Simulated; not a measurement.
```sh
dft run in.yaml --threads 2 --pin off --events-out ev --progress --plain --max-ram 4352MiB
```

```yaml
crystal:
  periodic: [false, false, false]
  atoms:
    - {symbol: F, position_ang: [-0.371921, 0.199785, 1.245271]}
    - {symbol: C, position_ang: [-0.320828, 0.956229, -0.079288]}
    - {symbol: Al, position_ang: [0.512233, -0.782167, -0.218493]}
    - {symbol: Cl, position_ang: [-0.694912, -2.370957, -0.872053]}
    - {symbol: H, position_ang: [-1.361786, 1.141041, -0.333124]}
    - {symbol: H, position_ang: [0.210180, 1.878071, 0.145989]}
    - {symbol: H, position_ang: [2.027025, -1.022001, 0.111698]}
basis:
  gaussian: {orbitals: def2-TZVPP}
hamiltonian: {xc: {name: wB97M-V}}
```

What structure does this define?

The molecule is CH3AlClF. The point group is C1.

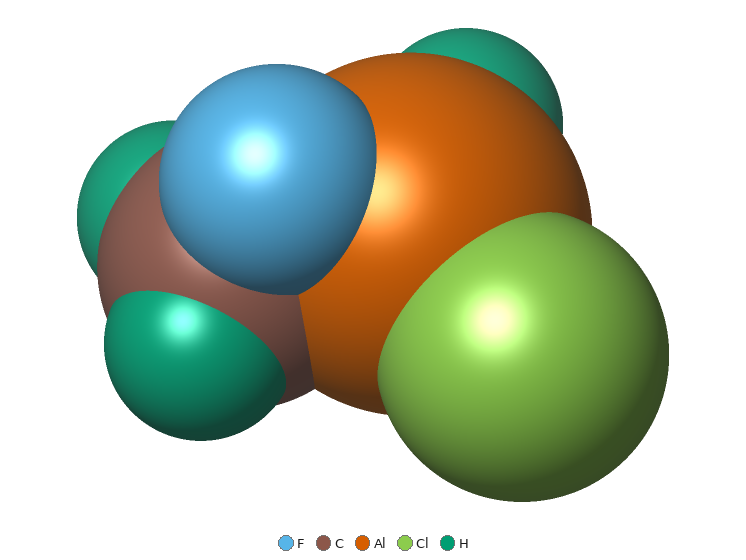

The wB97M-V/def2-TZVPP run behind this (7 atoms in its input) needed 9 s on 2 threads of Arm Neoverse V2. The host was shared, and the program was a development build.
